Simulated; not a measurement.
# Single-point calculation of CH$_{3}$FGe

The run: single-point calculation of CH$_{3}$FGe, multiplicity 3, SMILES [CH3][Ge][F]. Method and program: r2SCAN/cc-pVDZ, UKS.

The geometry is that of the parent species in another charge or spin state. The geometry comes from this level: PBE0-D4/def2-TZVP.

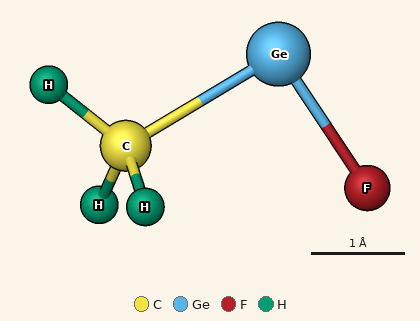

*The structure as given in the input (ball-and-stick view, seen at a tilt). Sticks mark near contacts.*

Bond lengths as drawn: C–Ge 1.98 Å, C–H 1.09 to 1.10 Å and F–Ge 1.77 Å.

The input:
```yaml
crystal:
  periodic: [false, false, false]
  atoms:
    - symbol: C
      position_ang: [-0.297300, 0.450300, -0.197800]
    - symbol: Ge
      position_ang: [1.362700, -0.249000, 0.627600]
    - symbol: F
      position_ang: [0.852000, -1.939400, 0.592000]
    - symbol: H
      position_ang: [-0.282700, 1.534200, -0.326300]
    - symbol: H
      position_ang: [-1.150400, 0.170400, 0.429400]
    - symbol: H
      position_ang: [-0.442100, -0.030400, -1.171000]
basis:
  gaussian: {orbitals: cc-pVDZ}
magnetization: {spin_polarized: true, initial_magnetization: 2}
hamiltonian: {xc: r2scan}
accuracy: high
output: {orbitals: {seedname: orbitals}}
```

Machine: 1 thread of Arm Neoverse V2, 24 GiB of memory available, shared host.

Launch command:
```bash
dft run job.yaml --threads 1 --pin off --max-ram 2610MiB --events-out events.jsonl --progress --plain --runs-dir runs
```

The program's output:
```
Functional definition: r2SCAN
  name "r2SCAN"
  parameter k0 = 0.174
  parameter k1 = 0.065
  parameter a1 = 4.9479
  exchange = r2scan_x(k0 = k0, k1 = k1, a1 = a1)
  correlation = r2scan_c
1547 factors; integrals over basis functions are off by at most 4.5e-9 eV
mean field evaluation 1: about -60309.9243 eV, gradient 3.8e1 eV
mean field evaluation 2: about -60292.7275 eV, gradient 7.0e1 eV
mean field evaluation 4: about -60316.3888 eV, gradient 5.8e0 eV
mean field evaluation 8: about -60316.5581 eV, gradient 9.1e-2 eV
mean field evaluation 16: about -60316.5582 eV, gradient 3.7e-5 eV
mean field -60316.55819236 eV, -2216.5926295377 hartree, gradient 4.0e-8 eV, S^2 2.004547; 0 other end points of the search recorded, 0 dependent functions left out
reference -60316.55819449 eV, -2216.5926296159 hartree; 26, 24 occupied and 44, 46 virtual orbitals, 1547 factors
Total energy: -60316.55819449 eV, -2216.5926296159 hartree
```

Results in brief:

| quantity | value |
| --- | --- |
| outcome | converged |
| total energy | −2216.592630 hartree |
| basis functions | 70 |
| ⟨S²⟩ | 2.005 |
| SCF solution under orbital rotations | stable |
| HOMO (either spin) | −3.89 eV |
| LUMO (either spin) | −4.93 eV |
| wall time | 18 s |
| peak memory | 0.33 GiB |
